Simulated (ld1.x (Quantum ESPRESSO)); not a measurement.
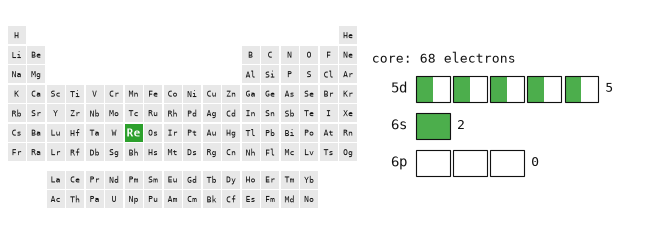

Left, the place of rhenium in the periodic table; right, the valence shells of the reference configuration: a box for each of the 2l + 1 orbitals, shaded by the share of the shell that is filled, with the electron count at the right.

**Pseudopotential generation for Re (part 1 of 2)**

- system: rhenium (Re, Z = 75), core [Xe] 4f14, reference valence 5d5 6s2 6p0, valence charge 7.
- method: TM potential, PBEsol, scalar-relativistic, made with ld1.x (Quantum ESPRESSO) 7.5

## Input file
```
 &input
   title='Re', zed=75., rel=1, dft='PBESOL', iswitch=3,
   config='[Xe] 4f14 5d5 6s2 6p0',
   nld=3, rlderiv=3.95, eminld=-2.0, emaxld=5.0, deld=0.02
 /
 &inputp
   pseudotype=2, tm=.true., lloc=2,
   nlcc=.false.,
   file_pseudopw='Re.UPF', file_wfcaegen='ae.wfc', file_wfcncgen='nc.wfc', file_beta='beta', file_chi='chi'
 /
3
6S  1  0   2.00   0.00  2.00  2.00  0.0
6P  2  1   0.00   0.00  3.65  3.65  0.0
5D  3  2   5.00   0.00  2.45  2.45  0.0
 &test
   configts(1)='5d5 6s2 6p0'
 /
```

## Input of the test run
```
 &input
   title='Re', zed=75., rel=1, dft='PBESOL', iswitch=2,
   config='[Xe] 4f14 5d5 6s2 6p0'
 /
 &test
   file_pseudo='Re.UPF', nconf=8,
   configts(1)='5d5 6s2 6p0',
   configts(2)='5d5 6s1 6p0',
   configts(3)='5d5 6s0 6p0',
   configts(4)='5d4 6s0 6p0',
   configts(5)='5d4 6s2 6p1',
   configts(6)='5d3 6s0 6p0',
   configts(7)='5d5 6s0 6p2',
   configts(8)='5d5 6s1 6p1'
 /
```

Run as:
```bash
ld1.x < Re.in > Re.out
```

## Log
```
     Program LD1 v.7.5
     --------------------------- All-electron run ----------------------------

     Re
     scalar relativistic calculation

     atomic number is 75.00
     dft =PBESOL   lsd =0 sic =0 latt =0  beta=0.20 tr2=1.0E-14
     Exchange-correlation= PBESOL
                           (   1   4  10   8   0   0   0)
     mesh =1275 r(mesh) = 100.23444 a.u. xmin = -7.00 dx = 0.01250
     1 Ry =  13.60569312 eV, c = 137.03599908

     n l     nl                  e(Ry)          e(Ha)          e(eV)
     1 0     1S 1( 2.00)     -5265.5459     -2632.7729    -71641.4012
     2 0     2S 1( 2.00)      -912.9627      -456.4814    -12421.4910
     2 1     2P 1( 6.00)      -796.7506      -398.3753    -10840.3439
     3 0     3S 1( 2.00)      -211.3515      -105.6757     -2875.5831
     3 1     3P 1( 6.00)      -177.0919       -88.5460     -2409.4580
     4 0     4S 1( 2.00)       -44.0818       -22.0409      -599.7640
     4 1     4P 1( 6.00)       -32.8450       -16.4225      -446.8787
     3 2     3D 1(10.00)      -138.2590       -69.1295     -1881.1096
     5 0     5S 1( 2.00)        -6.2688        -3.1344       -85.2917
     5 1     5P 1( 6.00)        -3.4567        -1.7284       -47.0313
     4 2     4D 1(10.00)       -18.7546        -9.3773      -255.1689
     4 3     4F 1(14.00)        -3.1123        -1.5562       -42.3453
     5 2     5D 1( 5.00)        -0.3968        -0.1984        -5.3984
     6 0     6S 1( 2.00)        -0.4395        -0.2198        -5.9804
     6 1     6P 1( 0.00)        -0.0945        -0.0473        -1.2860

     final scf error:  6.8E-15 reached in  26 iterations

     Etot =  -33374.768986 Ry,  -16687.384493 Ha, -454086.864870 eV

     Ekin =   36886.628512 Ry,   18443.314256 Ha,  501868.147879 eV
     Encl =  -82633.710760 Ry,  -41316.855380 Ha,-1124288.910215 eV
     Eh   =   13023.373564 Ry,    6511.686782 Ha,  177192.024134 eV
     Exc  =    -651.060302 Ry,    -325.530151 Ha,   -8858.126668 eV

     normalization and overlap integrals

     s(1S/1S) =  1.000000  <r> =   0.0180  <r2> =    0.0004  r(max) =   0.0112
     s(2S/2S) =  1.000000  <r> =   0.0762  <r2> =    0.0069  r(max) =   0.0644
     s(2P/2P) =  1.000000  <r> =   0.0684  <r2> =    0.0057  r(max) =   0.0527
     s(3S/3S) =  1.000000  <r> =   0.1975  <r2> =    0.0446  r(max) =   0.1818
     s(3P/3P) =  1.000000  <r> =   0.1979  <r2> =    0.0454  r(max) =   0.1795
     s(4S/4S) =  1.000000  <r> =   0.4406  <r2> =    0.2192  r(max) =   0.4148
     s(4P/4P) =  1.000000  <r> =   0.4687  <r2> =    0.2499  r(max) =   0.4306
     s(3D/3D) =  1.000000  <r> =   0.1793  <r2> =    0.0377  r(max) =   0.1470
     s(5S/5S) =  1.000000  <r> =   1.0353  <r2> =    1.2042  r(max) =   0.9347
     s(5P/5P) =  1.000000  <r> =   1.2079  <r2> =    1.6547  r(max) =   1.0592
     s(4D/4D) =  1.000000  <r> =   0.5001  <r2> =    0.2897  r(max) =   0.4415
     s(4F/4F) =  1.000000  <r> =   0.5806  <r2> =    0.4194  r(max) =   0.4148
     s(5D/5D) =  1.000000  <r> =   1.9310  <r2> =    4.5384  r(max) =   1.4298
     s(6S/6S) =  1.000000  <r> =   3.0571  <r2> =   10.6852  r(max) =   2.5728
     s(6P/6P) =  1.000000  <r> =   4.7027  <r2> =   26.2056  r(max) =   3.6057

     ------------------------ End of All-electron run ------------------------

     --------------------- Generating NC pseudopotential ---------------------

      Generating local pot.: lloc=2, matching radius rcloc =   2.4500

      Wfc   6S  rcut= 1.979  Using Troullier-Martins method

      Wfc   6P  rcut= 3.606  Using Troullier-Martins method

     ------------------- End of pseudopotential generation -------------------

     --------------------------- All-electron run ----------------------------

     Re
     scalar relativistic calculation

     atomic number is 75.00
     dft =PBESOL   lsd =0 sic =0 latt =0  beta=0.20 tr2=1.0E-14
     Exchange-correlation= PBESOL
                           (   1   4  10   8   0   0   0)
     mesh =1275 r(mesh) = 100.23444 a.u. xmin = -7.00 dx = 0.01250
     1 Ry =  13.60569312 eV, c = 137.03599908

     n l     nl                  e(Ry)          e(Ha)          e(eV)
     1 0     1S 1( 2.00)     -5265.5459     -2632.7729    -71641.4012
     2 0     2S 1( 2.00)      -912.9627      -456.4814    -12421.4910
     2 1     2P 1( 6.00)      -796.7506      -398.3753    -10840.3439
     3 0     3S 1( 2.00)      -211.3515      -105.6757     -2875.5831
     3 1     3P 1( 6.00)      -177.0919       -88.5460     -2409.4580
     4 0     4S 1( 2.00)       -44.0818       -22.0409      -599.7640
     4 1     4P 1( 6.00)       -32.8450       -16.4225      -446.8787
     3 2     3D 1(10.00)      -138.2590       -69.1295     -1881.1096
     5 0     5S 1( 2.00)        -6.2688        -3.1344       -85.2917
     5 1     5P 1( 6.00)        -3.4567        -1.7284       -47.0313
     4 2     4D 1(10.00)       -18.7546        -9.3773      -255.1689
     4 3     4F 1(14.00)        -3.1123        -1.5562       -42.3453
     5 2     5D 1( 5.00)        -0.3968        -0.1984        -5.3984
     6 0     6S 1( 2.00)        -0.4395        -0.2198        -5.9804
     6 1     6P 1( 0.00)        -0.0945        -0.0473        -1.2860

     final scf error:  6.8E-15 reached in  26 iterations

     Etot =  -33374.768986 Ry,  -16687.384493 Ha, -454086.864870 eV

     Ekin =   36886.628512 Ry,   18443.314256 Ha,  501868.147879 eV
     Encl =  -82633.710760 Ry,  -41316.855380 Ha,-1124288.910215 eV
     Eh   =   13023.373564 Ry,    6511.686782 Ha,  177192.024134 eV
     Exc  =    -651.060302 Ry,    -325.530151 Ha,   -8858.126668 eV

     normalization and overlap integrals

     s(1S/1S) =  1.000000  <r> =   0.0180  <r2> =    0.0004  r(max) =   0.0112
     s(2S/2S) =  1.000000  <r> =   0.0762  <r2> =    0.0069  r(max) =   0.0644
     s(2P/2P) =  1.000000  <r> =   0.0684  <r2> =    0.0057  r(max) =   0.0527
     s(3S/3S) =  1.000000  <r> =   0.1975  <r2> =    0.0446  r(max) =   0.1818
     s(3P/3P) =  1.000000  <r> =   0.1979  <r2> =    0.0454  r(max) =   0.1795
     s(4S/4S) =  1.000000  <r> =   0.4406  <r2> =    0.2192  r(max) =   0.4148
     s(4P/4P) =  1.000000  <r> =   0.4687  <r2> =    0.2499  r(max) =   0.4306
     s(3D/3D) =  1.000000  <r> =   0.1793  <r2> =    0.0377  r(max) =   0.1470
     s(5S/5S) =  1.000000  <r> =   1.0353  <r2> =    1.2042  r(max) =   0.9347
     s(5P/5P) =  1.000000  <r> =   1.2079  <r2> =    1.6547  r(max) =   1.0592
     s(4D/4D) =  1.000000  <r> =   0.5001  <r2> =    0.2897  r(max) =   0.4415
     s(4F/4F) =  1.000000  <r> =   0.5806  <r2> =    0.4194  r(max) =   0.4148
     s(5D/5D) =  1.000000  <r> =   1.9310  <r2> =    4.5384  r(max) =   1.4298
     s(6S/6S) =  1.000000  <r> =   3.0571  <r2> =   10.6852  r(max) =   2.5728
     s(6P/6P) =  1.000000  <r> =   4.7027  <r2> =   26.2056  r(max) =   3.6057

     ------------------------ End of All-electron run ------------------------

     Computing logarithmic derivative in   3.96015
     Message from routine run_pseudo:
     Warning: convergence not achieved
     Computing logarithmic derivative in   3.96015
     Computing the partial wave expansion
     R is outside the sphere for l=    0 j= 0.00
     R is outside the sphere for l=    1 j= 0.00
       no projector for channel:   2

     ---------------------- Testing the pseudopotential ----------------------

     Re
     scalar relativistic calculation

     atomic number is 75.00   valence charge is  7.00
     dft =PBESOL   lsd =0 sic =0 latt =0  beta=0.20 tr2=1.0E-14
     mesh =1275 r(mesh) = 100.23444 xmin = -7.00 dx = 0.01250

     n l     nl             e AE (Ry)        e PS (Ry)    De AE-PS (Ry)
     3 2     5D   1( 5.00)       -0.39678       -0.39678        0.00000
     1 0     6S   1( 2.00)       -0.43955       -0.43955       -0.00000
     2 1     6P   1( 0.00)       -0.09452       -0.09452        0.00000

     eps = 1.9E-11  iter =201

     Etot =  -33374.768986 Ry,  -16687.384493 Ha, -454086.864870 eV
     Etotps =   -21.378706 Ry,     -10.689353 Ha,    -290.872114 eV

     Ekin =      17.929442 Ry,       8.964721 Ha,     243.942491 eV
     Encl =     -55.867511 Ry,     -27.933755 Ha,    -760.116204 eV
     Ehrt =      19.838022 Ry,       9.919011 Ha,     269.910033 eV
     Ecxc =      -4.373235 Ry,      -2.186618 Ha,     -59.500898 eV
     Epseu=       1.094576 Ry,       0.547288 Ha,      14.892464 eV

     ---------------------- End of pseudopotential test ----------------------
```

## Output of the test run (extracts)
```
     ---------------------- Testing the pseudopotential ----------------------

     Re
     scalar relativistic calculation

     atomic number is 75.00   valence charge is  7.00
     dft =PBESOL   lsd =0 sic =0 latt =0  beta=0.20 tr2=1.0E-14
     mesh =1275 r(mesh) = 100.23444 xmin = -7.00 dx = 0.01250

     n l     nl             e AE (Ry)        e PS (Ry)    De AE-PS (Ry)
     3 2     5D   1( 5.00)       -0.39678       -0.39678        0.00000
     1 0     6S   1( 2.00)       -0.43955       -0.43955       -0.00000
     2 1     6P   1( 0.00)       -0.09452       -0.09452        0.00000

     eps = 1.1E-10  iter =201

     Etot =  -33374.768986 Ry,  -16687.384493 Ha, -454086.864870 eV
     Etotps =   -21.378706 Ry,     -10.689353 Ha,    -290.872114 eV

     Ekin =      17.929442 Ry,       8.964721 Ha,     243.942491 eV
     Encl =     -55.867511 Ry,     -27.933755 Ha,    -760.116204 eV
     Ehrt =      19.838022 Ry,       9.919011 Ha,     269.910033 eV
     Ecxc =      -4.373235 Ry,      -2.186618 Ha,     -59.500898 eV
     Epseu=       1.094576 Ry,       0.547288 Ha,      14.892464 eV

     ---------------------- End of pseudopotential test ----------------------

     ---------------------- Testing the pseudopotential ----------------------

     Re
     scalar relativistic calculation

     atomic number is 75.00   valence charge is  7.00
     dft =PBESOL   lsd =0 sic =0 latt =0  beta=0.20 tr2=1.0E-14
     mesh =1275 r(mesh) = 100.23444 xmin = -7.00 dx = 0.01250

     n l     nl             e AE (Ry)        e PS (Ry)    De AE-PS (Ry)
     3 2     5D   1( 5.00)       -0.95461       -0.95524        0.00063
     1 0     6S   1( 1.00)       -0.93554       -0.93527       -0.00027
     2 1     6P   1( 0.00)       -0.50957       -0.63798        0.12841  !

     eps = 1.4E-10  iter =201

     Etot =  -33374.086003 Ry,  -16687.043002 Ha, -454077.572420 eV
     Etotps =   -20.695543 Ry,     -10.347771 Ha,    -281.577200 eV
     dEtot_ae =       0.682982 Ry
     dEtot_ps =       0.683164 Ry,   Delta E=      -0.000181 Ry

     Ekin =      18.495991 Ry,       9.247995 Ha,     251.650777 eV
     Encl =     -52.051766 Ry,     -26.025883 Ha,    -708.200348 eV
     Ehrt =      16.178410 Ry,       8.089205 Ha,     220.118482 eV
     Ecxc =      -3.966866 Ry,      -1.983433 Ha,     -53.971968 eV
     Epseu=       0.648689 Ry,       0.324344 Ha,       8.825857 eV

     ---------------------- End of pseudopotential test ----------------------

     ---------------------- Testing the pseudopotential ----------------------

     Re
     scalar relativistic calculation

     atomic number is 75.00   valence charge is  7.00
     dft =PBESOL   lsd =0 sic =0 latt =0  beta=0.20 tr2=1.0E-14
     mesh =1275 r(mesh) = 100.23444 xmin = -7.00 dx = 0.01250

     n l     nl             e AE (Ry)        e PS (Ry)    De AE-PS (Ry)
     3 2     5D   1( 5.00)       -1.57624       -1.57600       -0.00024
     1 0     6S   1( 0.00)       -1.47335       -1.46922       -0.00413
     2 1     6P   1( 0.00)       -0.97572       -0.97572        0.00000

     eps = 1.1E-15  iter =  9

     Etot =  -33372.884760 Ry,  -16686.442380 Ha, -454061.228673 eV
     Etotps =   -19.495419 Ry,      -9.747709 Ha,    -265.248686 eV
     dEtot_ae =       1.884226 Ry
     dEtot_ps =       1.883287 Ry,   Delta E=       0.000939 Ry

     Ekin =      19.081392 Ry,       9.540696 Ha,     259.615564 eV
     Encl =     -47.709653 Ry,     -23.854827 Ha,    -649.122899 eV
     Ehrt =      12.674600 Ry,       6.337300 Ha,     172.446720 eV
     Ecxc =      -3.541758 Ry,      -1.770879 Ha,     -48.188071 eV

     ---------------------- End of pseudopotential test ----------------------

     ---------------------- Testing the pseudopotential ----------------------

     Re
     scalar relativistic calculation

     atomic number is 75.00   valence charge is  7.00
     dft =PBESOL   lsd =0 sic =0 latt =0  beta=0.20 tr2=1.0E-14
     mesh =1275 r(mesh) = 100.23444 xmin = -7.00 dx = 0.01250

     n l     nl             e AE (Ry)        e PS (Ry)    De AE-PS (Ry)
     3 2     5D   1( 4.00)       -2.43189       -2.43568        0.00379
     1 0     6S   1( 0.00)       -2.15626       -2.14697       -0.00929  !
     2 1     6P   1( 0.00)       -1.56594       -1.56594        0.00000

     eps = 6.8E-17  iter =  9

     Etot =  -33370.888725 Ry,  -16685.444363 Ha, -454034.071240 eV
     Etotps =   -17.497331 Ry,      -8.748665 Ha,    -238.063309 eV
     dEtot_ae =       3.880260 Ry
     dEtot_ps =       3.881376 Ry,   Delta E=      -0.001115 Ry

     Ekin =      16.735784 Ry,       8.367892 Ha,     227.701946 eV
     Encl =     -40.011799 Ry,     -20.005899 Ha,    -544.388256 eV
     Ehrt =       8.590124 Ry,       4.295062 Ha,     116.874593 eV
     Ecxc =      -2.811440 Ry,      -1.405720 Ha,     -38.251592 eV

     ---------------------- End of pseudopotential test ----------------------

     ---------------------- Testing the pseudopotential ----------------------

     Re
     scalar relativistic calculation

     atomic number is 75.00   valence charge is  7.00
     dft =PBESOL   lsd =0 sic =0 latt =0  beta=0.20 tr2=1.0E-14
     mesh =1275 r(mesh) = 100.23444 xmin = -7.00 dx = 0.01250

     n l     nl             e AE (Ry)        e PS (Ry)    De AE-PS (Ry)
     3 2     5D   1( 4.00)       -0.62612       -1.10022        0.47410  !
     1 0     6S   1( 2.00)       -0.57352       -1.01050        0.43698  !
     2 1     6P   1( 1.00)       -0.17608       -0.17608        0.00000

     eps = 2.7E-10  iter =201

     Etot =  -33374.393836 Ry,  -16687.196918 Ha, -454081.760703 eV
     Etotps =   -20.817617 Ry,     -10.408808 Ha,    -283.238103 eV
     dEtot_ae =       0.375149 Ry
     dEtot_ps =       0.561089 Ry,   Delta E=      -0.185940 Ry

     Ekin =      15.881934 Ry,       7.940967 Ha,     216.084725 eV
     Encl =     -49.659311 Ry,     -24.829656 Ha,    -675.649351 eV
     Ehrt =      15.353876 Ry,       7.676938 Ha,     208.900119 eV
     Ecxc =      -3.762701 Ry,      -1.881351 Ha,     -51.194159 eV
     Epseu=       1.368586 Ry,       0.684293 Ha,      18.620563 eV
```

(Continued in part 2.) Outcome of the run: generated, with a ghost state.

Timing: the calculation behind this took 5.7 s (wall time) on one thread (processor not recorded).
